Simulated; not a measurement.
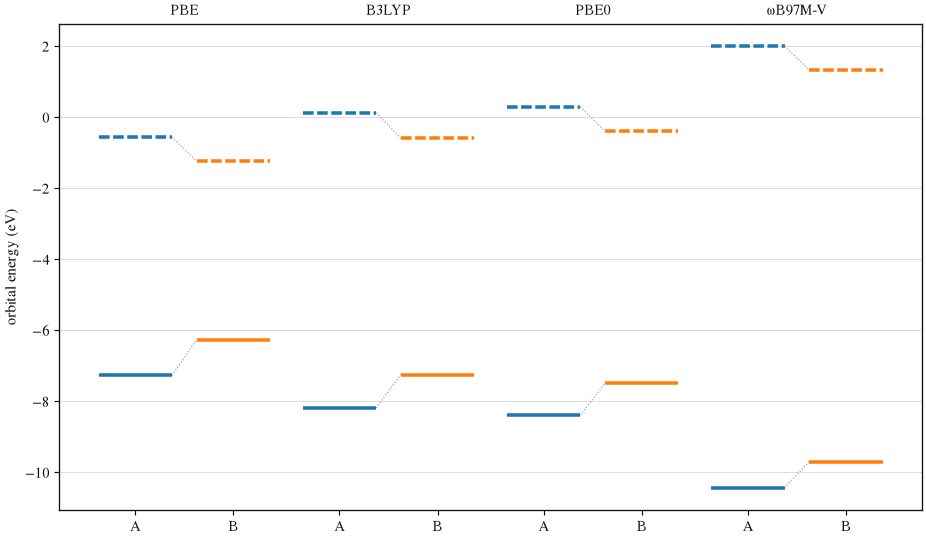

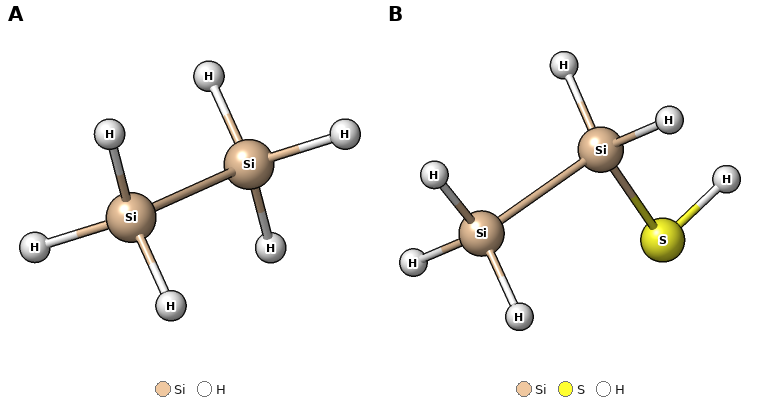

One change: A, Si₂H₆ (SMILES [SiH3][SiH3]), becomes B, Si₂H₆S (SMILES [SiH3][SiH2]S). H on Si is replaced by SH. HOMO (solid) and LUMO (dashed) computed in def2-TZVPP at PBE0-D4/def2-TZVP geometries, both minima by their frequencies, gas phase. Empty levels above zero depend strongly on the basis.

### What does the change do to HOMO and LUMO?

PBE: the HOMO rises by 1.00 eV, the LUMO falls by 0.67 eV, and the separation goes from 6.70 to 5.03 eV. B3LYP: the HOMO rises by 0.94 eV, the LUMO falls by 0.72 eV, and the separation goes from 8.31 to 6.66 eV. PBE0: the HOMO rises by 0.89 eV, the LUMO falls by 0.69 eV, and the separation goes from 8.68 to 7.10 eV. ωB97M-V: the HOMO rises by 0.73 eV, the LUMO falls by 0.65 eV, and the separation goes from 12.42 to 11.04 eV.

### Do the functionals agree on the effect?

They agree on the direction for both levels; the HOMO shift lies between 0.73 and 1.00 eV and the LUMO shift between −0.72 and −0.65 eV, while the separations themselves differ by up to 6.0 eV between functionals.
